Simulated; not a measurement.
## CH4Br: molecular dynamics (part 1 of 2)

CH4Br, multiplicity 2, computed with UKS r2SCANh/def2-SVP.

It belongs to a series of runs on one base structure; here: dynamics from the highest image of the converged band. Figures and captions count atoms from 1; the log counts them from 0 in places.

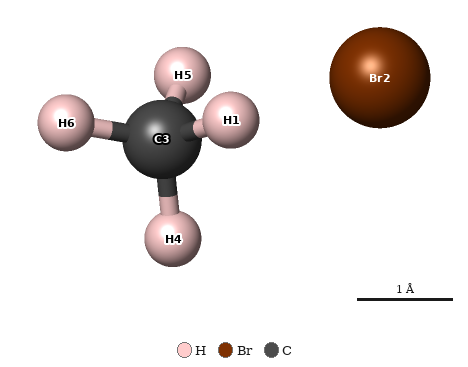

**Figure 1.** The structure as given in the input (ball-and-stick view, seen at a tilt; atoms are numbered from 1 in the order of the input).

Input file:
```yaml
crystal:
  periodic: [false, false, false]
  atoms:
    - { symbol: H, position_ang: [-0.076267, -0.487373, -0.133743] }
    - { symbol: Br, position_ang: [-0.42301, -2.775905, -0.761101] }
    - { symbol: C, position_ang: [0.086401, 0.566803, 0.15542] }
    - { symbol: H, position_ang: [-0.860875, 0.977561, 0.521042] }
    - { symbol: H, position_ang: [0.4279, 1.120666, -0.725695] }
    - { symbol: H, position_ang: [0.84585, 0.598248, 0.944077] }
magnetization:
  spin_polarized: true
  initial_magnetization: 1
basis:
  gaussian: { orbitals: def2-SVP }
hamiltonian:
  xc: r2scanh
md:
  timestep: 0.5
  n_steps: 153
  ensemble: nve
  temperature: 300.0
  initial_velocities: maxwell_boltzmann
  seed: 3419
```

Hardware: 2 threads of Intel Xeon (Sapphire Rapids), 16 GiB of memory available, shared host.

Launched with:
```bash
dft run input.yaml --threads 2 --pin off --max-ram 3072MiB --backend cpu --events-out ev --progress --plain --runs-dir out
```

What the program printed:
```
Engine: dft, x86_64-unknown-linux-gnu
Functional definition: r2SCANh
  parameter a = 0.1
  parameter k0 = 0.174
  parameter k1 = 0.065
  parameter a1 = 4.9479
  exchange = (1 - a)*r2scan_x(k0 = k0, k1 = k1, a1 = a1) + a*exact_x
  correlation = r2scan_c
704 factors; integrals over basis functions are off by at most 3.2e-4 eV
mean field evaluation 1: about -71132.6849 eV, gradient 2.9e1 eV
mean field evaluation 2: about -71122.2808 eV, gradient 4.2e1 eV
mean field evaluation 4: about -71136.8380 eV, gradient 3.5e0 eV
mean field evaluation 8: about -71136.9123 eV, gradient 3.7e-2 eV
mean field evaluation 16: about -71136.9501 eV, gradient 1.2e0 eV
mean field evaluation 32: about -71137.0891 eV, gradient 3.1e-5 eV
mean field evaluation 64: about -71136.9471 eV, gradient 1.2e0 eV
mean field -71137.08913771 eV, -2614.2398073598 hartree, gradient 4.9e-6 eV, S^2 0.753123; 6 other end points of the search recorded, 0 dependent functions left out
the calculation of the forces begins
reference -71137.08914492 eV, -2614.2398076249 hartree; 23, 22 occupied and 43, 44 virtual orbitals, 704 factors
md step     0: t =     0.00 fs  T =   300.0 K  F+E_penalty+E_count = -71137.08913771 eV  E_kin = 0.155112 eV  conserved = -71136.93402571 eV  (192 SCF iters)
these checks for a lower state are left out or cut short: starts, cluster_reference, orbital_swaps, neighbouring_geometries, increment
704 factors; integrals over basis functions are off by at most 3.5e-4 eV
mean field -71137.07946233 eV, -2614.2394517962 hartree, gradient 1.4e-6 eV, S^2 0.753201; 0 other end points of the search recorded, 0 dependent functions left out
the calculation of the forces begins
reference -71137.07946954 eV, -2614.2394520614 hartree; 23, 22 occupied and 43, 44 virtual orbitals, 704 factors
md step     1: t =     0.50 fs  T =   281.9 K  F+E_penalty+E_count = -71137.07946233 eV  E_kin = 0.145733 eV  conserved = -71136.93372955 eV  (93 SCF iters)
[... from here on the SCF iterations and repeated set-up lines of each step are left out, up to the last step ...]
md step     2: t =     1.00 fs  T =   233.9 K  F+E_penalty+E_count = -71137.05411733 eV  E_kin = 0.120946 eV  conserved = -71136.93317155 eV  (93 SCF iters)
md step     3: t =     1.50 fs  T =   172.2 K  F+E_penalty+E_count = -71137.02154927 eV  E_kin = 0.089010 eV  conserved = -71136.93253915 eV  (92 SCF iters)
md step     4: t =     2.00 fs  T =   115.1 K  F+E_penalty+E_count = -71136.99152869 eV  E_kin = 0.059516 eV  conserved = -71136.93201268 eV  (99 SCF iters)
md step     5: t =     2.50 fs  T =    78.4 K  F+E_penalty+E_count = -71136.97228094 eV  E_kin = 0.040558 eV  conserved = -71136.93172269 eV  (90 SCF iters)
md step     6: t =     3.00 fs  T =    70.9 K  F+E_penalty+E_count = -71136.96838541 eV  E_kin = 0.036666 eV  conserved = -71136.93171979 eV  (53 SCF iters)
md step     7: t =     3.50 fs  T =    92.8 K  F+E_penalty+E_count = -71136.97992754 eV  E_kin = 0.047957 eV  conserved = -71136.93197085 eV  (85 SCF iters)
md step     8: t =     4.00 fs  T =   136.5 K  F+E_penalty+E_count = -71137.00297024 eV  E_kin = 0.070583 eV  conserved = -71136.93238710 eV  (95 SCF iters)
md step     9: t =     4.50 fs  T =   189.7 K  F+E_penalty+E_count = -71137.03093531 eV  E_kin = 0.098072 eV  conserved = -71136.93286365 eV  (99 SCF iters)
md step    10: t =     5.00 fs  T =   237.9 K  F+E_penalty+E_count = -71137.05630029 eV  E_kin = 0.122997 eV  conserved = -71136.93330367 eV  (98 SCF iters)
md step    11: t =     5.50 fs  T =   268.1 K  F+E_penalty+E_count = -71137.07221586 eV  E_kin = 0.138596 eV  conserved = -71136.93361957 eV  (97 SCF iters)
md step    12: t =     6.00 fs  T =   271.3 K  F+E_penalty+E_count = -71137.07397425 eV  E_kin = 0.140249 eV  conserved = -71136.93372532 eV  (58 SCF iters)
md step    13: t =     6.50 fs  T =   245.3 K  F+E_penalty+E_count = -71137.06037324 eV  E_kin = 0.126825 eV  conserved = -71136.93354842 eV  (92 SCF iters)
md step    14: t =     7.00 fs  T =   196.7 K  F+E_penalty+E_count = -71137.03475608 eV  E_kin = 0.101682 eV  conserved = -71136.93307365 eV  (86 SCF iters)
md step    15: t =     7.50 fs  T =   140.5 K  F+E_penalty+E_count = -71137.00505959 eV  E_kin = 0.072654 eV  conserved = -71136.93240512 eV  (95 SCF iters)
md step    16: t =     8.00 fs  T =    97.1 K  F+E_penalty+E_count = -71136.98200018 eV  E_kin = 0.050208 eV  conserved = -71136.93179267 eV  (97 SCF iters)
md step    17: t =     8.50 fs  T =    84.3 K  F+E_penalty+E_count = -71136.97514464 eV  E_kin = 0.043598 eV  conserved = -71136.93154641 eV  (94 SCF iters)
md step    18: t =     9.00 fs  T =   109.1 K  F+E_penalty+E_count = -71136.98824726 eV  E_kin = 0.056404 eV  conserved = -71136.93184330 eV  (91 SCF iters)
md step    19: t =     9.50 fs  T =   162.7 K  F+E_penalty+E_count = -71137.01668929 eV  E_kin = 0.084117 eV  conserved = -71136.93257238 eV  (99 SCF iters)
md step    20: t =    10.00 fs  T =   224.0 K  F+E_penalty+E_count = -71137.04920033 eV  E_kin = 0.115819 eV  conserved = -71136.93338123 eV  (95 SCF iters)
md step    21: t =    10.50 fs  T =   269.3 K  F+E_penalty+E_count = -71137.07315329 eV  E_kin = 0.139255 eV  conserved = -71136.93389829 eV  (97 SCF iters)
md step    22: t =    11.00 fs  T =   282.9 K  F+E_penalty+E_count = -71137.08021478 eV  E_kin = 0.146277 eV  conserved = -71136.93393731 eV  (98 SCF iters)
md step    23: t =    11.50 fs  T =   262.6 K  F+E_penalty+E_count = -71137.06930132 eV  E_kin = 0.135750 eV  conserved = -71136.93355090 eV  (100 SCF iters)
md step    24: t =    12.00 fs  T =   218.5 K  F+E_penalty+E_count = -71137.04593004 eV  E_kin = 0.112977 eV  conserved = -71136.93295266 eV  (104 SCF iters)
md step    25: t =    12.50 fs  T =   167.6 K  F+E_penalty+E_count = -71137.01904414 eV  E_kin = 0.086653 eV  conserved = -71136.93239131 eV  (103 SCF iters)
md step    26: t =    13.00 fs  T =   126.0 K  F+E_penalty+E_count = -71136.99720844 eV  E_kin = 0.065166 eV  conserved = -71136.93204244 eV  (101 SCF iters)
md step    27: t =    13.50 fs  T =   104.2 K  F+E_penalty+E_count = -71136.98584713 eV  E_kin = 0.053889 eV  conserved = -71136.93195808 eV  (95 SCF iters)
md step    28: t =    14.00 fs  T =   104.9 K  F+E_penalty+E_count = -71136.98633265 eV  E_kin = 0.054247 eV  conserved = -71136.93208544 eV  (93 SCF iters)
md step    29: t =    14.50 fs  T =   124.5 K  F+E_penalty+E_count = -71136.99669491 eV  E_kin = 0.064366 eV  conserved = -71136.93232843 eV  (95 SCF iters)
md step    30: t =    15.00 fs  T =   155.6 K  F+E_penalty+E_count = -71137.01306286 eV  E_kin = 0.080458 eV  conserved = -71136.93260444 eV  (99 SCF iters)
md step    31: t =    15.50 fs  T =   189.8 K  F+E_penalty+E_count = -71137.03098348 eV  E_kin = 0.098118 eV  conserved = -71136.93286544 eV  (98 SCF iters)
md step    32: t =    16.00 fs  T =   218.9 K  F+E_penalty+E_count = -71137.04626211 eV  E_kin = 0.113175 eV  conserved = -71136.93308686 eV  (96 SCF iters)
md step    33: t =    16.50 fs  T =   236.3 K  F+E_penalty+E_count = -71137.05544567 eV  E_kin = 0.122200 eV  conserved = -71136.93324557 eV  (97 SCF iters)
md step    34: t =    17.00 fs  T =   237.8 K  F+E_penalty+E_count = -71137.05624819 eV  E_kin = 0.122942 eV  conserved = -71136.93330600 eV  (99 SCF iters)
md step    35: t =    17.50 fs  T =   222.2 K  F+E_penalty+E_count = -71137.04811213 eV  E_kin = 0.114888 eV  conserved = -71136.93322381 eV  (100 SCF iters)
md step    36: t =    18.00 fs  T =   193.1 K  F+E_penalty+E_count = -71137.03283285 eV  E_kin = 0.099861 eV  conserved = -71136.93297168 eV  (102 SCF iters)
md step    37: t =    18.50 fs  T =   159.1 K  F+E_penalty+E_count = -71137.01484918 eV  E_kin = 0.082266 eV  conserved = -71136.93258336 eV  (104 SCF iters)
md step    38: t =    19.00 fs  T =   132.2 K  F+E_penalty+E_count = -71137.00055698 eV  E_kin = 0.068364 eV  conserved = -71136.93219288 eV  (102 SCF iters)
md step    39: t =    19.50 fs  T =   124.0 K  F+E_penalty+E_count = -71136.99614146 eV  E_kin = 0.064130 eV  conserved = -71136.93201158 eV  (156 SCF iters)
md step    40: t =    20.00 fs  T =   139.6 K  F+E_penalty+E_count = -71137.00439603 eV  E_kin = 0.072198 eV  conserved = -71136.93219846 eV  (96 SCF iters)
md step    41: t =    20.50 fs  T =   173.6 K  F+E_penalty+E_count = -71137.02245410 eV  E_kin = 0.089749 eV  conserved = -71136.93270546 eV  (115 SCF iters)
md step    42: t =    21.00 fs  T =   211.5 K  F+E_penalty+E_count = -71137.04260032 eV  E_kin = 0.109336 eV  conserved = -71136.93326451 eV  (103 SCF iters)
md step    43: t =    21.50 fs  T =   237.3 K  F+E_penalty+E_count = -71137.05626469 eV  E_kin = 0.122696 eV  conserved = -71136.93356839 eV  (105 SCF iters)
md step    44: t =    22.00 fs  T =   241.9 K  F+E_penalty+E_count = -71137.05858287 eV  E_kin = 0.125095 eV  conserved = -71136.93348767 eV  (103 SCF iters)
md step    45: t =    22.50 fs  T =   226.8 K  F+E_penalty+E_count = -71137.05038940 eV  E_kin = 0.117256 eV  conserved = -71136.93313358 eV  (102 SCF iters)
md step    46: t =    23.00 fs  T =   201.0 K  F+E_penalty+E_count = -71137.03667943 eV  E_kin = 0.103939 eV  conserved = -71136.93274028 eV  (99 SCF iters)
md step    47: t =    23.50 fs  T =   175.4 K  F+E_penalty+E_count = -71137.02319041 eV  E_kin = 0.090699 eV  conserved = -71136.93249113 eV  (101 SCF iters)
md step    48: t =    24.00 fs  T =   157.1 K  F+E_penalty+E_count = -71137.01363244 eV  E_kin = 0.081206 eV  conserved = -71136.93242674 eV  (100 SCF iters)
md step    49: t =    24.50 fs  T =   147.9 K  F+E_penalty+E_count = -71137.00897180 eV  E_kin = 0.076496 eV  conserved = -71136.93247587 eV  (97 SCF iters)
md step    50: t =    25.00 fs  T =   146.7 K  F+E_penalty+E_count = -71137.00839861 eV  E_kin = 0.075853 eV  conserved = -71136.93254597 eV  (105 SCF iters)
md step    51: t =    25.50 fs  T =   151.1 K  F+E_penalty+E_count = -71137.01069339 eV  E_kin = 0.078105 eV  conserved = -71136.93258829 eV  (106 SCF iters)
md step    52: t =    26.00 fs  T =   159.4 K  F+E_penalty+E_count = -71137.01500839 eV  E_kin = 0.082402 eV  conserved = -71136.93260664 eV  (98 SCF iters)
md step    53: t =    26.50 fs  T =   170.7 K  F+E_penalty+E_count = -71137.02087740 eV  E_kin = 0.088245 eV  conserved = -71136.93263211 eV  (101 SCF iters)
md step    54: t =    27.00 fs  T =   183.9 K  F+E_penalty+E_count = -71137.02779616 eV  E_kin = 0.095102 eV  conserved = -71136.93269449 eV  (103 SCF iters)
md step    55: t =    27.50 fs  T =   197.3 K  F+E_penalty+E_count = -71137.03479829 eV  E_kin = 0.101994 eV  conserved = -71136.93280432 eV  (103 SCF iters)
md step    56: t =    28.00 fs  T =   207.7 K  F+E_penalty+E_count = -71137.04031670 eV  E_kin = 0.107375 eV  conserved = -71136.93294210 eV  (106 SCF iters)
md step    57: t =    28.50 fs  T =   211.7 K  F+E_penalty+E_count = -71137.04249979 eV  E_kin = 0.109446 eV  conserved = -71136.93305420 eV  (129 SCF iters)
md step    58: t =    29.00 fs  T =   206.9 K  F+E_penalty+E_count = -71137.04002348 eV  E_kin = 0.106956 eV  conserved = -71136.93306721 eV  (113 SCF iters)
md step    59: t =    29.50 fs  T =   193.8 K  F+E_penalty+E_count = -71137.03315329 eV  E_kin = 0.100222 eV  conserved = -71136.93293147 eV  (131 SCF iters)
md step    60: t =    30.00 fs  T =   177.3 K  F+E_penalty+E_count = -71137.02437976 eV  E_kin = 0.091694 eV  conserved = -71136.93268541 eV  (124 SCF iters)
md step    61: t =    30.50 fs  T =   164.9 K  F+E_penalty+E_count = -71137.01772080 eV  E_kin = 0.085244 eV  conserved = -71136.93247666 eV  (116 SCF iters)
md step    62: t =    31.00 fs  T =   162.5 K  F+E_penalty+E_count = -71137.01650381 eV  E_kin = 0.084039 eV  conserved = -71136.93246481 eV  (117 SCF iters)
md step    63: t =    31.50 fs  T =   171.0 K  F+E_penalty+E_count = -71137.02106689 eV  E_kin = 0.088399 eV  conserved = -71136.93266803 eV  (106 SCF iters)
md step    64: t =    32.00 fs  T =   184.9 K  F+E_penalty+E_count = -71137.02852004 eV  E_kin = 0.095594 eV  conserved = -71136.93292610 eV  (99 SCF iters)
md step    65: t =    32.50 fs  T =   197.2 K  F+E_penalty+E_count = -71137.03502875 eV  E_kin = 0.101978 eV  conserved = -71136.93305125 eV  (106 SCF iters)
md step    66: t =    33.00 fs  T =   204.1 K  F+E_penalty+E_count = -71137.03850635 eV  E_kin = 0.105503 eV  conserved = -71136.93300322 eV  (107 SCF iters)
md step    67: t =    33.50 fs  T =   205.7 K  F+E_penalty+E_count = -71137.03926646 eV  E_kin = 0.106372 eV  conserved = -71136.93289473 eV  (130 SCF iters)
md step    68: t =    34.00 fs  T =   204.4 K  F+E_penalty+E_count = -71137.03851213 eV  E_kin = 0.105665 eV  conserved = -71136.93284680 eV  (196 SCF iters)
md step    69: t =    34.50 fs  T =   200.7 K  F+E_penalty+E_count = -71137.03664268 eV  E_kin = 0.103769 eV  conserved = -71136.93287348 eV  (121 SCF iters)
md step    70: t =    35.00 fs  T =   193.7 K  F+E_penalty+E_count = -71137.03302882 eV  E_kin = 0.100129 eV  conserved = -71136.93289945 eV  (132 SCF iters)
md step    71: t =    35.50 fs  T =   182.2 K  F+E_penalty+E_count = -71137.02708001 eV  E_kin = 0.094230 eV  conserved = -71136.93285045 eV  (113 SCF iters)
md step    72: t =    36.00 fs  T =   167.5 K  F+E_penalty+E_count = -71137.01933930 eV  E_kin = 0.086625 eV  conserved = -71136.93271441 eV  (112 SCF iters)
md step    73: t =    36.50 fs  T =   153.1 K  F+E_penalty+E_count = -71137.01169716 eV  E_kin = 0.079160 eV  conserved = -71136.93253738 eV  (121 SCF iters)
md step    74: t =    37.00 fs  T =   143.8 K  F+E_penalty+E_count = -71137.00672446 eV  E_kin = 0.074336 eV  conserved = -71136.93238842 eV  (107 SCF iters)
md step    75: t =    37.50 fs  T =   143.7 K  F+E_penalty+E_count = -71137.00662536 eV  E_kin = 0.074297 eV  conserved = -71136.93232793 eV  (124 SCF iters)
md step    76: t =    38.00 fs  T =   154.5 K  F+E_penalty+E_count = -71137.01229876 eV  E_kin = 0.079908 eV  conserved = -71136.93239085 eV  (123 SCF iters)
md step    77: t =    38.50 fs  T =   174.5 K  F+E_penalty+E_count = -71137.02279620 eV  E_kin = 0.090219 eV  conserved = -71136.93257735 eV  (142 SCF iters)
md step    78: t =    39.00 fs  T =   198.2 K  F+E_penalty+E_count = -71137.03533905 eV  E_kin = 0.102494 eV  conserved = -71136.93284480 eV  (132 SCF iters)
md step    79: t =    39.50 fs  T =   218.4 K  F+E_penalty+E_count = -71137.04601383 eV  E_kin = 0.112909 eV  conserved = -71136.93310503 eV  (127 SCF iters)
md step    80: t =    40.00 fs  T =   228.0 K  F+E_penalty+E_count = -71137.05113847 eV  E_kin = 0.117890 eV  conserved = -71136.93324876 eV  (117 SCF iters)
md step    81: t =    40.50 fs  T =   223.8 K  F+E_penalty+E_count = -71137.04890343 eV  E_kin = 0.115703 eV  conserved = -71136.93320057 eV  (124 SCF iters)
md step    82: t =    41.00 fs  T =   207.8 K  F+E_penalty+E_count = -71137.04043363 eV  E_kin = 0.107448 eV  conserved = -71136.93298544 eV  (108 SCF iters)
md step    83: t =    41.50 fs  T =   186.9 K  F+E_penalty+E_count = -71137.02935317 eV  E_kin = 0.096622 eV  conserved = -71136.93273098 eV  (108 SCF iters)
md step    84: t =    42.00 fs  T =   168.8 K  F+E_penalty+E_count = -71137.01987302 eV  E_kin = 0.087301 eV  conserved = -71136.93257239 eV  (108 SCF iters)
md step    85: t =    42.50 fs  T =   159.1 K  F+E_penalty+E_count = -71137.01478805 eV  E_kin = 0.082249 eV  conserved = -71136.93253877 eV  (107 SCF iters)
md step    86: t =    43.00 fs  T =   159.3 K  F+E_penalty+E_count = -71137.01494709 eV  E_kin = 0.082383 eV  conserved = -71136.93256366 eV  (111 SCF iters)
md step    87: t =    43.50 fs  T =   169.1 K  F+E_penalty+E_count = -71137.02005923 eV  E_kin = 0.087451 eV  conserved = -71136.93260786 eV  (111 SCF iters)
md step    88: t =    44.00 fs  T =   186.6 K  F+E_penalty+E_count = -71137.02920635 eV  E_kin = 0.096491 eV  conserved = -71136.93271526 eV  (111 SCF iters)
md step    89: t =    44.50 fs  T =   207.7 K  F+E_penalty+E_count = -71137.04031583 eV  E_kin = 0.107392 eV  conserved = -71136.93292371 eV  (109 SCF iters)
md step    90: t =    45.00 fs  T =   225.5 K  F+E_penalty+E_count = -71137.04977303 eV  E_kin = 0.116605 eV  conserved = -71136.93316766 eV  (130 SCF iters)
md step    91: t =    45.50 fs  T =   232.4 K  F+E_penalty+E_count = -71137.05347015 eV  E_kin = 0.120160 eV  conserved = -71136.93331057 eV  (124 SCF iters)
md step    92: t =    46.00 fs  T =   223.6 K  F+E_penalty+E_count = -71137.04885359 eV  E_kin = 0.115598 eV  conserved = -71136.93325577 eV  (127 SCF iters)
md step    93: t =    46.50 fs  T =   200.0 K  F+E_penalty+E_count = -71137.03640616 eV  E_kin = 0.103396 eV  conserved = -71136.93301050 eV  (116 SCF iters)
md step    94: t =    47.00 fs  T =   168.1 K  F+E_penalty+E_count = -71137.01960301 eV  E_kin = 0.086939 eV  conserved = -71136.93266397 eV  (124 SCF iters)
md step    95: t =    47.50 fs  T =   137.8 K  F+E_penalty+E_count = -71137.00359466 eV  E_kin = 0.071264 eV  conserved = -71136.93233090 eV  (107 SCF iters)
md step    96: t =    48.00 fs  T =   118.6 K  F+E_penalty+E_count = -71136.99343464 eV  E_kin = 0.061326 eV  conserved = -71136.93210898 eV  (134 SCF iters)
md step    97: t =    48.50 fs  T =   116.9 K  F+E_penalty+E_count = -71136.99252629 eV  E_kin = 0.060466 eV  conserved = -71136.93206013 eV  (115 SCF iters)
md step    98: t =    49.00 fs  T =   134.3 K  F+E_penalty+E_count = -71137.00162185 eV  E_kin = 0.069417 eV  conserved = -71136.93220475 eV  (113 SCF iters)
md step    99: t =    49.50 fs  T =   166.3 K  F+E_penalty+E_count = -71137.01849931 eV  E_kin = 0.085982 eV  conserved = -71136.93251701 eV  (104 SCF iters)
md step   100: t =    50.00 fs  T =   204.0 K  F+E_penalty+E_count = -71137.03839811 eV  E_kin = 0.105479 eV  conserved = -71136.93291959 eV  (111 SCF iters)
md step   101: t =    50.50 fs  T =   235.9 K  F+E_penalty+E_count = -71137.05526978 eV  E_kin = 0.121980 eV  conserved = -71136.93328954 eV  (125 SCF iters)
md step   102: t =    51.00 fs  T =   251.8 K  F+E_penalty+E_count = -71137.06370249 eV  E_kin = 0.130210 eV  conserved = -71136.93349263 eV  (224 SCF iters)
md step   103: t =    51.50 fs  T =   246.6 K  F+E_penalty+E_count = -71137.06096597 eV  E_kin = 0.127522 eV  conserved = -71136.93344347 eV  (106 SCF iters)
md step   104: t =    52.00 fs  T =   222.6 K  F+E_penalty+E_count = -71137.04825028 eV  E_kin = 0.115086 eV  conserved = -71136.93316430 eV  (74 SCF iters)
md step   105: t =    52.50 fs  T =   188.6 K  F+E_penalty+E_count = -71137.03028380 eV  E_kin = 0.097507 eV  conserved = -71136.93277718 eV  (122 SCF iters)
md step   106: t =    53.00 fs  T =   156.7 K  F+E_penalty+E_count = -71137.01345687 eV  E_kin = 0.081030 eV  conserved = -71136.93242716 eV  (97 SCF iters)
md step   107: t =    53.50 fs  T =   138.0 K  F+E_penalty+E_count = -71137.00355409 eV  E_kin = 0.071340 eV  conserved = -71136.93221379 eV  (127 SCF iters)
md step   108: t =    54.00 fs  T =   139.0 K  F+E_penalty+E_count = -71137.00408538 eV  E_kin = 0.071889 eV  conserved = -71136.93219679 eV  (118 SCF iters)
md step   109: t =    54.50 fs  T =   160.2 K  F+E_penalty+E_count = -71137.01525976 eV  E_kin = 0.082848 eV  conserved = -71136.93241188 eV  (121 SCF iters)
md step   110: t =    55.00 fs  T =   194.7 K  F+E_penalty+E_count = -71137.03349514 eV  E_kin = 0.100673 eV  conserved = -71136.93282168 eV  (109 SCF iters)
md step   111: t =    55.50 fs  T =   229.9 K  F+E_penalty+E_count = -71137.05213052 eV  E_kin = 0.118859 eV  conserved = -71136.93327108 eV  (124 SCF iters)
md step   112: t =    56.00 fs  T =   252.0 K  F+E_penalty+E_count = -71137.06385262 eV  E_kin = 0.130298 eV  conserved = -71136.93355491 eV  (125 SCF iters)
md step   113: t =    56.50 fs  T =   252.0 K  F+E_penalty+E_count = -71137.06382556 eV  E_kin = 0.130277 eV  conserved = -71136.93354843 eV  (129 SCF iters)
md step   114: t =    57.00 fs  T =   229.0 K  F+E_penalty+E_count = -71137.05165274 eV  E_kin = 0.118383 eV  conserved = -71136.93326930 eV  (124 SCF iters)
```

Cost: the r2SCANh/def2-SVP dynamics run behind this (6 atoms in its input) took 12 min on 2 threads of Intel Xeon Platinum 8488C (Sapphire Rapids). The machine was shared with other jobs. The program was a development build.
